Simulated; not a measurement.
| atom | x (Å) | y (Å) | z (Å) |
| --- | --- | --- | --- |
| Al | 0.0145 | -0.0208 | 0.4037 |
| C | 0.0353 | 0.3930 | 2.2966 |
| H | -0.8928 | 0.0889 | 2.7871 |
| H | 0.8697 | -0.0945 | 2.8071 |
| H | 0.1462 | 1.4701 | 2.4551 |
| F | 1.4050 | -0.2502 | -0.4527 |
| F | -1.3738 | 0.0202 | -0.4874 |
| H | -0.6741 | -2.3250 | 0.4279 |
| H | 0.0418 | -2.4256 | 0.6183 |

The calculation used RHF/def2-SVP.

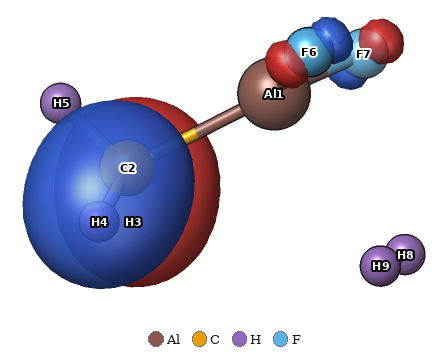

CH$_{3}$AlF$_{2}$···H$_{2}$. The HOMO−1 at ±0.15 Å⁻³ᐟ² (red and blue are the two phases), seen at a tilt.

**Describe this orbital and give its energy.**

Its weight (Hirshfeld) is mainly on C2 (about 50 %), H4 (about 20 %) and H3 (about 20 %). Its energy is −15.17 eV.

The run behind this (9 atoms in its input) took 43 s of wall time on one thread of Intel Xeon Platinum 8488C (Sapphire Rapids), with a peak memory of 0.16 GiB. The host was shared, so the time is rough. The program was a development build.
